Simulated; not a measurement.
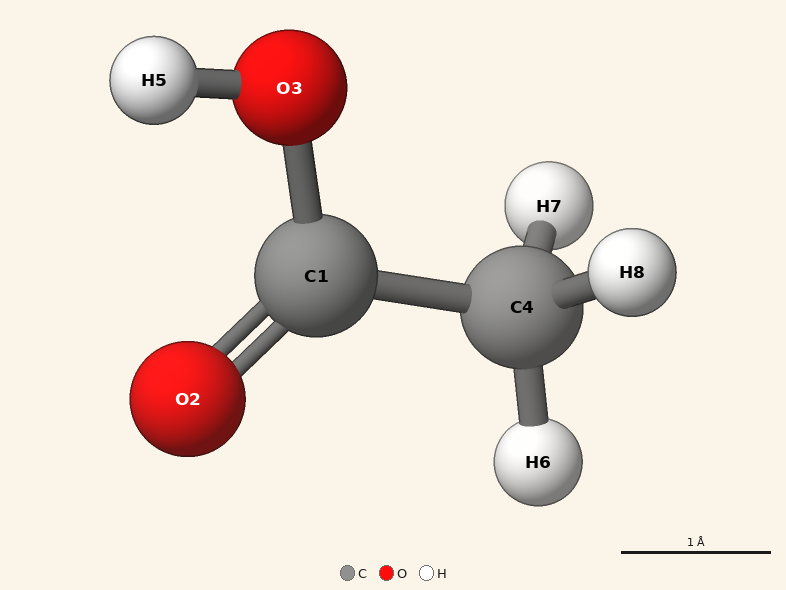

(Drawn from a calculation with the program.)

Geometry: a fixed input geometry, not necessarily a minimum.

Estimate the angles O2–C1–O3, O2–C1–C4, O3–C1–C4, C1–O3–H5, C1–C4–H6, C1–C4–H7, H6–C4–H7, H7–C4–H8.

| angle | degrees |
| --- | --- |
| O2–C1–O3 | 122.4 |
| O2–C1–C4 | 125.9 |
| O3–C1–C4 | 111.7 |
| C1–O3–H5 | 106.2 |
| C1–C4–H6 | 109.7 |
| C1–C4–H7 | 109.8 |
| H6–C4–H7 | 110.2 |
| H7–C4–H8 | 107.1 |
